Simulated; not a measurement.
```
Zr Nb O
1.0
     6.62767    0.00000    0.00000
    -3.31383    5.73973    0.00000
     0.00000    0.00000   10.67311
Zr Nb O
3 6 12
Direct
  0.00000 0.00000 0.00000
  0.66667 0.33333 0.33333
  0.33333 0.66667 0.66667
  0.00000 0.00000 0.32463
  0.66667 0.33333 0.65796
  0.33333 0.66667 0.99129
  0.66667 0.33333 0.00871
  0.33333 0.66667 0.34204
  0.00000 0.00000 0.67537
  0.50000 0.00000 0.00000
  0.16667 0.33333 0.33333
  0.83333 0.66667 0.66667
  0.00000 0.50000 0.00000
  0.66667 0.83333 0.33333
  0.33333 0.16667 0.66667
  0.50000 0.50000 0.00000
  0.16667 0.83333 0.33333
  0.83333 0.16667 0.66667
  0.33333 0.66667 0.16667
  0.00000 0.00000 0.50000
  0.66667 0.33333 0.83333
```

Space group R-3m; a structure generated by program, which may or may not match a known phase; spin-polarised.

The calculation used DFT PBE, scalar-relativistic, plane waves, PAW.

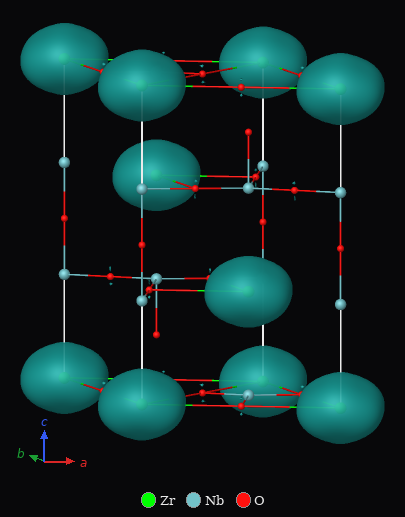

ZrNb2O4. Isosurface of the spin density (up minus down) at +0.05 e/Å³ (teal), seen slightly off an axis. Sticks mark near contacts.

In a PAW calculation such maps are meaningful between the atoms, not at the nuclei.

> Where is the spin, and how is it ordered?

The largest spin moments sit on Zr: +1.3 μB (×3) in one cell of 21 atoms: parallel main moments, as they must be, since the calculation's own cell holds one magnetic site. The cell of the calculation (7 atoms) carries 2.3 μB of net spin moment.

Cost: the PBE cell relaxation behind this (7 atoms in its input) needed 85 s of wall time on one thread of AMD EPYC 7B13 (Zen 3), with a peak memory of 0.62 GiB. Command: `dft run input.yaml --threads 1 --pin off --max-ram 2560MiB --backend cpu --events-out ev --progress --plain --runs-dir out`. The host was shared, so the time is rough. The program was a development build.
